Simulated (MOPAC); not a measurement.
## Geometry relaxation, with input and output: C$_{3}$H$_{13}$PSi$_{2}$ (part 1 of 3)

System: C$_{3}$H$_{13}$PSi$_{2}$.
Method: PM6-D3H4, closed shell, dispersion D3H4 (MOPAC 23.2.5).

The geometry comes from this level: GFN2-xTB.

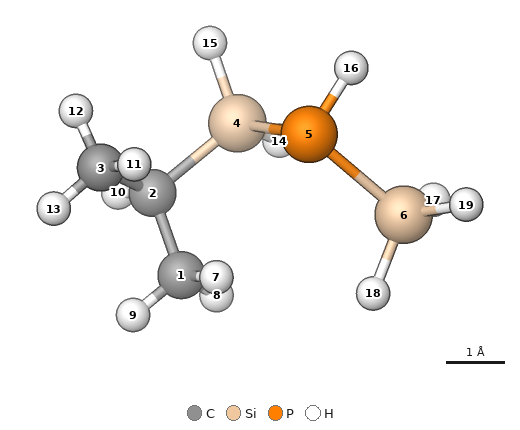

The structure as given in the input (ball-and-stick view, seen on its broad side; atoms are numbered from 1 in the order of the input).

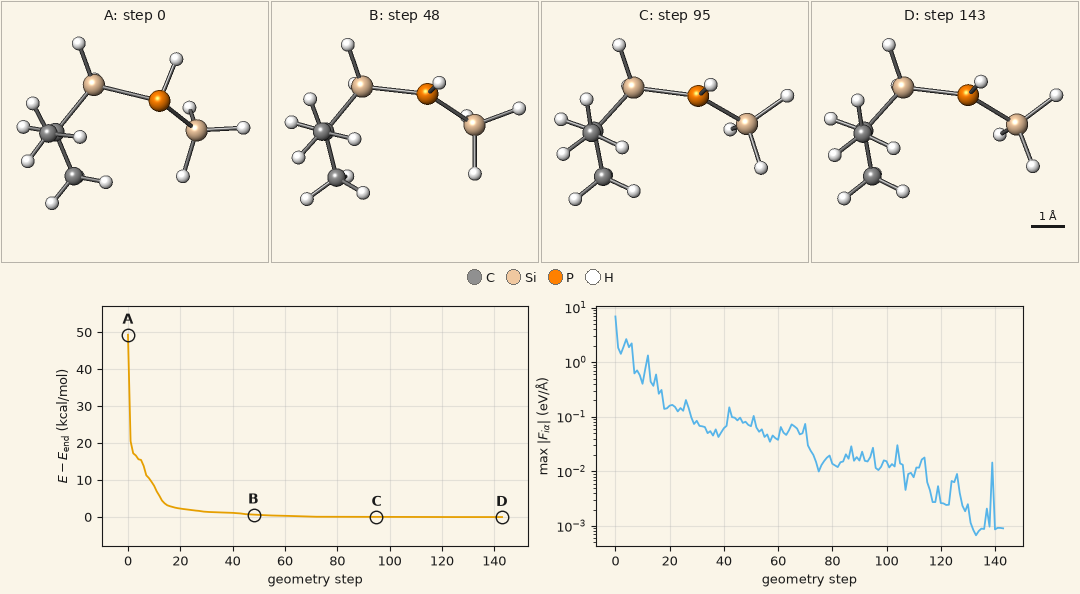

Frames of the relaxation (ball-and-stick view, seen at a tilt) above the curves, on which the letters mark them (steps are counted from 0).

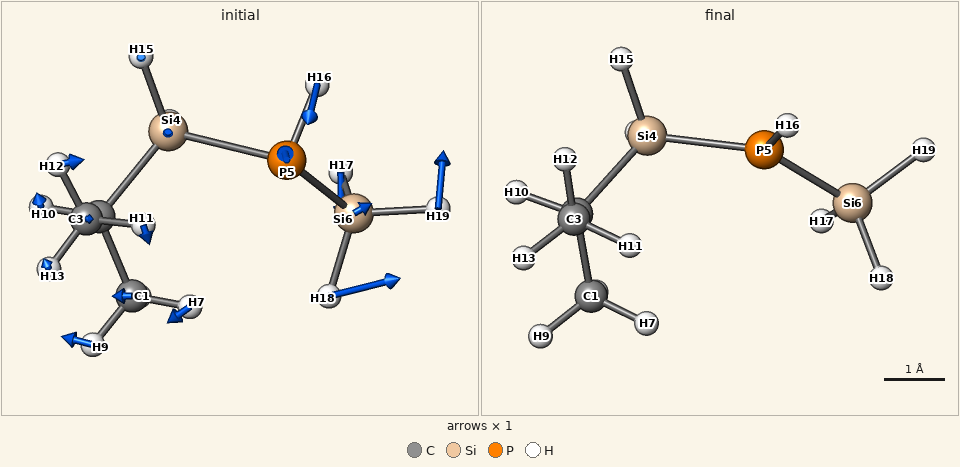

Before (left) and after (right) the relaxation, at one scale (ball-and-stick view, seen at a tilt). The blue arrows give the displacements, at true length. The energy falls by 49.3 kcal/mol in 143 geometry steps. Largest force component: 6.9 eV/Å at the start, 0.00091 eV/Å at the end. The atom that moves furthest after the best rigid fit is H18 (1.47 Å). By element the largest moves are H 1.47 Å, P 0.67 Å, C 0.37 Å, Si 0.36 Å. Distances before and after: Si4–P5 2.238 → 2.019 Å, P5–Si6 2.230 → 2.025 Å, P5–H16 1.380 → 1.462 Å, C2–H10 1.094 → 1.134 Å. Among the angles that change: Si4–P5–Si6 103.6° → 132.1°, Si4–P5–H16 94.7° → 113.6°, C2–Si4–P5 106.4° → 117.9°. (Atoms are counted from 1 in the order of the input.)

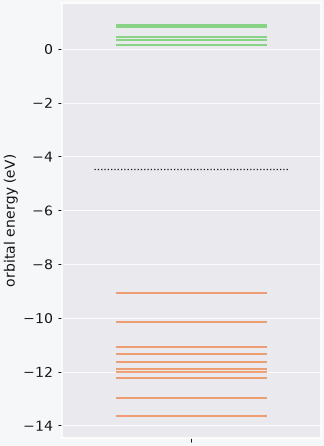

Orbital energies near the frontier; the dotted line parts filled from empty levels, and levels within 0.02 eV of each other stand side by side. Highest filled −9.09 eV, lowest empty 0.16 eV, 9.25 eV apart.

The input and output of the run follow.

The input (c3h13psi2.mop):
```
PM6-D3H4 CHARGE=0 EF CYCLES=400 GNORM=0.02 DISP THREADS=1 AUX(PRECISION=6)
C3H13PSi2 optimise
CC(C)[SiH2]P[SiH3]
C      0.724380 1    -1.217100 1    -1.033730 1
C      1.488650 1    -0.152310 1    -0.253360 1
C      1.849430 1     1.010960 1    -1.171420 1
Si     0.460210 1     0.463130 1     1.235380 1
P     -1.473510 1     1.215850 1     0.397980 1
Si    -2.875490 1    -0.490200 1     0.705800 1
H     -0.211870 1    -0.802650 1    -1.409390 1
H      0.493420 1    -2.074900 1    -0.404700 1
H      1.306410 1    -1.564700 1    -1.887030 1
H      2.416300 1    -0.597870 1     0.118880 1
H      0.944930 1     1.511340 1    -1.516330 1
H      2.467120 1     1.739670 1    -0.650860 1
H      2.397530 1     0.658890 1    -2.045070 1
H      0.307230 1    -0.618240 1     2.221850 1
H      1.127790 1     1.591540 1     1.893830 1
H     -1.842990 1     1.880800 1     1.549610 1
H     -2.706170 1    -1.158220 1     1.999790 1
H     -2.644300 1    -1.453970 1    -0.369590 1
H     -4.229070 1     0.057970 1     0.618360 1
```

Launched with:
```bash
mopac c3h13psi2.mop
```

Output:
```
MOPAC v23.2.5
PM6-D3H4 CALCULATION RESULTS

 *  PM6-D3H4   - CORRECT DISPERSION AND HYDROGEN BOND TERMS USING THE D3H4 METHOD
 *
 *
 *
 *                 CHARGE ON SYSTEM = 0
 *
 *
 *
 *  EF         - USE EF ROUTINE FOR MINIMUM SEARCH
 *  THREADS=1  - MULTI-THREADING NOT USED
 *  CYCLES=    - DO A MAXIMUM OF 400 STEPS
 *  GNORM      - EXIT WHEN GRADIENT NORM DROPS BELOW 0.020
 *  AUX        - OUTPUT AUXILIARY INFORMATION
 *  DISP       - PRINT DISPERSION AND HYDROGEN BOND ENERGIES
PM6-D3H4 CHARGE=0 EF CYCLES=400 GNORM=0.02 DISP THREADS=1 AUX(PRECISION=6)
 C3H13PSi2 optimise
 CC(C)[SiH2]P[SiH3]
   ATOM   CHEMICAL          X               Y               Z
  NUMBER   SYMBOL      (ANGSTROMS)     (ANGSTROMS)     (ANGSTROMS)

     1       C          0.72438000  *  -1.21710000  *  -1.03373000  *
     2       C          1.48865000  *  -0.15231000  *  -0.25336000  *
     3       C          1.84943000  *   1.01096000  *  -1.17142000  *
     4      Si          0.46021000  *   0.46313000  *   1.23538000  *
     5       P         -1.47351000  *   1.21585000  *   0.39798000  *
     6      Si         -2.87549000  *  -0.49020000  *   0.70580000  *
     7       H         -0.21187000  *  -0.80265000  *  -1.40939000  *
     8       H          0.49342000  *  -2.07490000  *  -0.40470000  *
     9       H          1.30641000  *  -1.56470000  *  -1.88703000  *
    10       H          2.41630000  *  -0.59787000  *   0.11888000  *
    11       H          0.94493000  *   1.51134000  *  -1.51633000  *
    12       H          2.46712000  *   1.73967000  *  -0.65086000  *
    13       H          2.39753000  *   0.65889000  *  -2.04507000  *
    14       H          0.30723000  *  -0.61824000  *   2.22185000  *
    15       H          1.12779000  *   1.59154000  *   1.89383000  *
    16       H         -1.84299000  *   1.88080000  *   1.54961000  *
    17       H         -2.70617000  *  -1.15822000  *   1.99979000  *
    18       H         -2.64430000  *  -1.45397000  *  -0.36959000  *
    19       H         -4.22907000  *   0.05797000  *   0.61836000  *

          CARTESIAN COORDINATES

    NO.       ATOM           X           Y           Z

     1         C          0.7244     -1.2171     -1.0337
     2         C          1.4887     -0.1523     -0.2534
     3         C          1.8494      1.0110     -1.1714
     4        Si          0.4602      0.4631      1.2354
     5         P         -1.4735      1.2159      0.3980
     6        Si         -2.8755     -0.4902      0.7058
     7         H         -0.2119     -0.8027     -1.4094
     8         H          0.4934     -2.0749     -0.4047
     9         H          1.3064     -1.5647     -1.8870
    10         H          2.4163     -0.5979      0.1189
    11         H          0.9449      1.5113     -1.5163
    12         H          2.4671      1.7397     -0.6509
    13         H          2.3975      0.6589     -2.0451
    14         H          0.3072     -0.6182      2.2218
    15         H          1.1278      1.5915      1.8938
    16         H         -1.8430      1.8808      1.5496
    17         H         -2.7062     -1.1582      1.9998
    18         H         -2.6443     -1.4540     -0.3696
    19         H         -4.2291      0.0580      0.6184

           Empirical Formula: C3 H13 Si2 P  =    19 atoms

      MOLECULAR POINT GROUP   :   C1

      RHF CALCULATION, NO. OF DOUBLY OCCUPIED LEVELS = 19

          Geometry optimization using EF

          DIAGONAL MATRIX USED AS START HESSIAN

 CYCLE:     1 TIME:   0.023 TIME LEFT:  2.00D  GRAD.:   250.458 HEAT: -217.6315
 CYCLE:     2 TIME:   0.008 TIME LEFT:  2.00D  GRAD.:    67.348 HEAT: -246.4407
 CYCLE:     3 TIME:   0.023 TIME LEFT:  2.00D  GRAD.:    59.865 HEAT: -249.7322
 CYCLE:     4 TIME:   0.008 TIME LEFT:  2.00D  GRAD.:    82.791 HEAT: -250.3108
 CYCLE:     5 TIME:   0.016 TIME LEFT:  2.00D  GRAD.:    87.173 HEAT: -251.3356
 CYCLE:     6 TIME:   0.008 TIME LEFT:  2.00D  GRAD.:    90.722 HEAT: -251.5208
 CYCLE:     7 TIME:   0.016 TIME LEFT:  2.00D  GRAD.:    83.008 HEAT: -253.1375
 CYCLE:     8 TIME:   0.016 TIME LEFT:  2.00D  GRAD.:    34.934 HEAT: -255.6776
 CYCLE:     9 TIME:   0.016 TIME LEFT:  2.00D  GRAD.:    34.470 HEAT: -256.4246
 CYCLE:    10 TIME:   0.008 TIME LEFT:  2.00D  GRAD.:    30.209 HEAT: -257.4254
[... 124 lines of further cycles ...]
 CYCLE:   135 TIME:   0.008 TIME LEFT:  2.00D  GRAD.:     0.044 HEAT: -266.9766
 CYCLE:   136 TIME:   0.016 TIME LEFT:  2.00D  GRAD.:     0.054 HEAT: -266.9765
 CYCLE:   137 TIME:   0.008 TIME LEFT:  2.00D  GRAD.:     0.047 HEAT: -266.9765
 CYCLE:   138 TIME:   0.008 TIME LEFT:  2.00D  GRAD.:     0.101 HEAT: -266.9765
 CYCLE:   139 TIME:   0.008 TIME LEFT:  2.00D  GRAD.:     0.059 HEAT: -266.9765
 CYCLE:   140 TIME:   0.016 TIME LEFT:  2.00D  GRAD.:     0.671 HEAT: -266.9762
 CYCLE:   141 TIME:   0.008 TIME LEFT:  2.00D  GRAD.:     0.054 HEAT: -266.9766
 CYCLE:   142 TIME:   0.016 TIME LEFT:  2.00D  GRAD.:     0.038 HEAT: -266.9766
 CYCLE:   143 TIME:   0.008 TIME LEFT:  2.00D  GRAD.:     0.040 HEAT: -266.9765
 CYCLE:   144 TIME:   0.008 TIME LEFT:  2.00D  GRAD.:     0.040 HEAT: -266.9765

 HEAT OF FORMATION IS ESSENTIALLY STATIONARY

 -------------------------------------------------------------------------------
 PM6-D3H4 CHARGE=0 EF CYCLES=400 GNORM=0.02 DISP THREADS=1 AUX(PRECISION=6)
 C3H13PSi2 optimise
 CC(C)[SiH2]P[SiH3]

     GEOMETRY OPTIMISED USING EIGENVECTOR FOLLOWING (EF).
     SCF FIELD WAS ACHIEVED

                              PM6-D3H4 CALCULATION

          FINAL HEAT OF FORMATION =       -266.97650 KCAL/MOL =   -1117.02968 KJ/MOL

          TOTAL ENERGY            =     -19476.07836 KCAL/MOL = ELECTRONIC ENERGY + CORE-CORE REPULSION
          ENERGY OF ATOMS         =      19200.67953 KCAL/MOL
                              SUM =       -275.39883 KCAL/MOL
          DISPERSION ENERGY       =         -2.15632 KCAL/MOL
          H - H CORRECTION ENERGY =         10.57866 KCAL/MOL
                              SUM =       -266.97650 KCAL/MOL = FINAL HEAT OF FORMATION

          TOTAL ENERGY            =       -844.56269 EV
          ELECTRONIC ENERGY       =      -3812.67603 EV
          CORE-CORE REPULSION     =       2968.11334 EV
          COSMO AREA              =        187.34 SQUARE ANGSTROMS
          COSMO VOLUME            =        199.47 CUBIC ANGSTROMS

          GRADIENT NORM           =          0.03966          =       0.00910 PER ATOM
          IONIZATION POTENTIAL    =          9.088924 EV
          HOMO LUMO ENERGIES (EV) =         -9.089  0.156
          NO. OF FILLED LEVELS    =         19
          MOLECULAR WEIGHT        =        136.2805         POINT GROUP:  C1

          MOLECULAR DIMENSIONS (Angstroms)

            Atom       Atom       Distance
            H    19    H    13     7.69426
            H    18    H    15     4.76400
            H    16    H     8     4.42718

          SCF CALCULATIONS        =        147

          WALL-CLOCK TIME         =      1.633 SECONDS
          COMPUTATION TIME        =      1.612 SECONDS

   ATOM   CHEMICAL          X               Y               Z
  NUMBER   SYMBOL      (ANGSTROMS)     (ANGSTROMS)     (ANGSTROMS)

     1       C          1.10501213  *  -1.34723285  *  -0.98502006  *
     2       C          1.56086456  *  -0.06185429  *  -0.27930475  *
     3       C          1.76654478  *   1.07926061  *  -1.28556453  *
     4      Si          0.44828690  *   0.40875058  *   1.17414413  *
     5       P         -1.47962526  *   0.86182546  *   0.78149287  *
     6      Si         -3.15711506  *  -0.27136066  *   0.73442203  *
     7       H          0.18290472  *  -1.16718009  *  -1.58318595  *
     8       H          0.90672153  *  -2.16102201  *  -0.24984117  *
     9       H          1.90608444  *  -1.69053129  *  -1.68023836  *
    10       H          2.55831089  *  -0.27238894  *   0.21649353  *
    11       H          0.83771296  *   1.26633941  *  -1.87002513  *
    12       H          2.07126638  *   2.01858830  *  -0.77032258  *
    13       H          2.57260035  *   0.79613410  *  -2.00251365  *
    14       H          0.45832923  *  -0.74147500  *   2.12412064  *
    15       H          1.08298635  *   1.59720368  *   1.81375354  *
    16       H         -1.67147468  *   2.22314173  *   0.28502422  *
    17       H         -2.82358579  *  -1.60596222  *   1.32546915  *
    18       H         -3.69291561  *  -0.46797193  *  -0.64477660  *
    19       H         -4.25627534  *   0.37038237  *   1.51697784  *

                             CARTESIAN COORDINATES

   1    C        1.105012129    -1.347232848    -0.985020059
   2    C        1.560864563    -0.061854286    -0.279304750
   3    C        1.766544782     1.079260611    -1.285564535
   4   Si        0.448286905     0.408750581     1.174144127
   5    P       -1.479625258     0.861825460     0.781492874
   6   Si       -3.157115055    -0.271360658     0.734422035
   7    H        0.182904717    -1.167180089    -1.583185949
   8    H        0.906721529    -2.161022010    -0.249841169
   9    H        1.906084444    -1.690531285    -1.680238356
  10    H        2.558310894    -0.272388941     0.216493531
  11    H        0.837712958     1.266339406    -1.870025129
  12    H        2.071266375     2.018588300    -0.770322582
  13    H        2.572600349     0.796134096    -2.002513646
  14    H        0.458329233    -0.741475001     2.124120639
  15    H        1.082986355     1.597203683     1.813753535
  16    H       -1.671474683     2.223141729     0.285024225
  17    H       -2.823585790    -1.605962219     1.325469149
  18    H       -3.692915612    -0.467971935    -0.644776602
  19    H       -4.256275339     0.370382367     1.516977839

           Empirical Formula: C3 H13 Si2 P  =    19 atoms

      MOLECULAR POINT GROUP   :   C1

                  EIGENVALUES
 -27.82559 -23.79163 -23.38464 -20.55271 -19.17214 -17.33608 -15.30240 -14.61834
 -14.04333 -13.66039 -12.98954 -12.24919 -12.03023 -11.89300 -11.64560 -11.33233
 -11.09497 -10.14947  -9.08892   0.15645   0.33498   0.43038   0.81396   0.88648
   1.18934   1.39238   1.54674   1.73316   2.16919   2.45758   3.02149   4.01466
   4.25943   4.45412   4.49151   4.50877   4.55299   4.62970   4.70388   4.88667
   5.82808   5.93689   5.96781   6.03356   6.37602   6.71926   6.86282 128.60005
 128.71210 128.88313 129.04832 129.12844

              NET ATOMIC CHARGES AND DIPOLE CONTRIBUTIONS

  ATOM NO.   TYPE          CHARGE      No. of ELECS.   s-Pop       p-Pop       d-Pop
    1          C          -0.424633        4.4246     1.08529     3.33934
    2          C          -0.324546        4.3245     1.08836     3.23618
    3          C          -0.425058        4.4251     1.08524     3.33982
    4         Si           0.128578        3.8714     1.18904     1.99991     0.68247
    5          P          -0.111929        5.1119     1.31181     3.78165     0.01847
    6         Si           0.052292        3.9477     1.20535     2.12228     0.62008
    7          H           0.145313        0.8547     0.85469
    8          H           0.143612        0.8564     0.85639
    9          H           0.142050        0.8580     0.85795
   10          H           0.154975        0.8450     0.84503
   11          H           0.142377        0.8576     0.85762
   12          H           0.140957        0.8590     0.85904
   13          H           0.143466        0.8565     0.85653
   14          H           0.011259        0.9887     0.98874
   15          H           0.009498        0.9905     0.99050
   16          H           0.117118        0.8829     0.88288
   17          H          -0.007630        1.0076     1.00763
   18          H          -0.021614        1.0216     1.02161
   19          H          -0.016084        1.0161     1.01608
 DIPOLE           X         Y         Z       TOTAL
 POINT-CHG.    -0.359     0.844     0.375     0.990
 HYBRID         0.557     0.123    -1.277     1.399
 SUM            0.198     0.966    -0.902     1.337

          ATOMIC ORBITAL ELECTRON POPULATIONS

     Atom    s        px        py        pz      x^2-y^2     xz        z^2       yz        xy
    1  C   1.08529   1.15015   1.06159   1.12760
    2  C   1.08836   1.17087   0.98501   1.08029
    3  C   1.08524   1.15618   1.08330   1.10034
    4 Si   1.18904   0.60076   0.74881   0.65033   0.14105   0.18774   0.06813   0.18748   0.09808
    5  P   1.31181   1.12695   1.11365   1.54105   0.00598   0.00335   0.00225   0.00211   0.00478
    6 Si   1.20535   0.66128   0.70509   0.75591   0.09891   0.19108   0.11571   0.09154   0.12285
    7  H   0.85469
    8  H   0.85639
    9  H   0.85795
   10  H   0.84503
   11  H   0.85762
   12  H   0.85904
   13  H   0.85653
   14  H   0.98874
   15  H   0.99050
   16  H   0.88288
   17  H   1.00763
   18  H   1.02161
   19  H   1.01608

 *                    *
 * JOB ENDED NORMALLY *
 *                    *

 TOTAL JOB TIME:             1.63 SECONDS

 == MOPAC DONE ==
```

Trajectory as extended XYZ (Å, eV, eV/Å), 26 of the 144 frames kept, from step=0 to step=143:
```
19
Properties=species:S:1:pos:R:3:forces:R:3 step=0 energy=-9.43740
C     0.7244   -1.2171   -1.0337   -0.1115   0.0310   0.2261
C     1.4887   -0.1523   -0.2534   -0.3456   0.1589   0.3511
C     1.8494    1.0110   -1.1714   -0.0509   0.0511   0.2100
Si    0.4602    0.4631    1.2354   -3.8247   1.5476  -2.7970
P    -1.4735    1.2159    0.3980    1.7336  -6.8710   1.5299
Si   -2.8755   -0.4902    0.7058    3.1448   3.8175  -1.1627
H    -0.2119   -0.8026   -1.4094   -0.6154   0.1922  -0.4968
H     0.4934   -2.0749   -0.4047   -0.1131  -0.6638   0.4883
H     1.3064   -1.5647   -1.8870    0.4807  -0.1813  -0.5531
H     2.4163   -0.5979    0.1189    0.7010  -0.3301   0.3534
H     0.9449    1.5113   -1.5163   -0.6232   0.4086  -0.4147
H     2.4671    1.7397   -0.6509    0.5132   0.5346   0.4080
H     2.3975    0.6589   -2.0451    0.3755  -0.3347  -0.5632
H     0.3072   -0.6182    2.2218   -0.0639  -0.1796   0.1463
H     1.1278    1.5915    1.8938    0.1485   0.2811   0.1754
H    -1.8430    1.8808    1.5496   -0.8862   1.9397   2.0496
H    -2.7062   -1.1582    1.9998    0.0424  -0.1406   0.3912
H    -2.6443   -1.4540   -0.3696    0.0019  -0.4216  -0.3502
H    -4.2291    0.0580    0.6184   -0.5071   0.1605   0.0085
```
